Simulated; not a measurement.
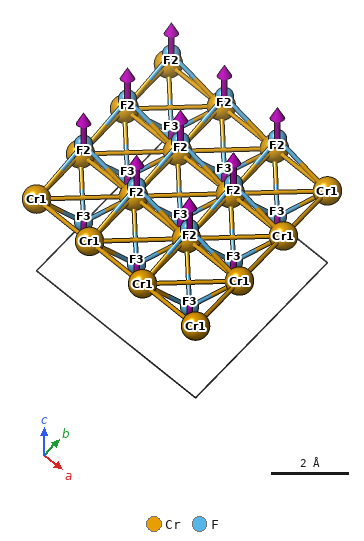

A relaxation of a slab of composition CrF$_{2}$ (coarse preliminary run). The starting structure is drawn; purple arrows show the displacements (the part carried along by the change of the cell is left out), 10 times their true length.

Style: ball-and-stick. Shown: the 3 × 3 repeat of the cell, outlined in the plane, without the vacuum, from a free direction.

Computed with DFT PBE+D3(BJ), scalar-relativistic, plane waves, PAW.

The input:
```yaml
crystal:
  lattice:
    - [2.52323384, 0.0, 0.0]
    - [-1.26161692, 2.1851846051, 0.0]
    - [0.0, 0.0, 32.0]
  atoms:
    - { symbol: Cr, position: [0.0, 0.0, 0.5], spin: 1.72 }
    - { symbol: F, position: [0.3333333333, 0.6666666667, 0.5370135456] }
    - { symbol: F, position: [0.3333333333, 0.6666666667, 0.4629864544] }
  periodic: [true, true, false]
basis:
  ecutwfc: 420
kpoints:
  mp_grid: { grid: [9, 9, 1] }
hamiltonian:
  xc: pbe
  dispersion: d3bj
scf:
  occupations: { method: gaussian, width: 0.1 }
output:
  forces: true
  stress: true
  eigenvalues: true
  populations: true
magnetization:
  spin_polarized: true
relax:
  adjacent_minimum: "off"
  f_tol: 0.05
  max_steps: 80
  cell: { stress_2d_tol: 0.02 }
```

Q: Describe the change and its energy.

A: The energy falls by 1.402 eV per cell of the calculation in 9 accepted moves (12 points after the start). The largest force component goes from 4.4 to 0.0007 eV/Å. At 3 points the geometry stayed and the basis and grid were re-selected for the new cell (energy shift of 93.8 meV per cell of the calculation at most each time). The largest moves relative to the cell and the layer's centre, 0.097 Å, are those of F2 and F3. F3 goes along the normal (−c). Cr stays in place. In the plane the drawn cell goes a 7.570 → 8.379 Å (+10.7 %), b 7.570 → 8.379 Å (+10.7 %). Some distances before and after: Cr1–Cr1 2.523 → 2.793 Å, Cr1–F2 1.878 → 2.060 Å.

Cost: the PBE+D3(BJ) cell relaxation behind this (3 atoms in its input) needed 78 s (wall time) on 2 threads (processor not recorded). The program was a development build.
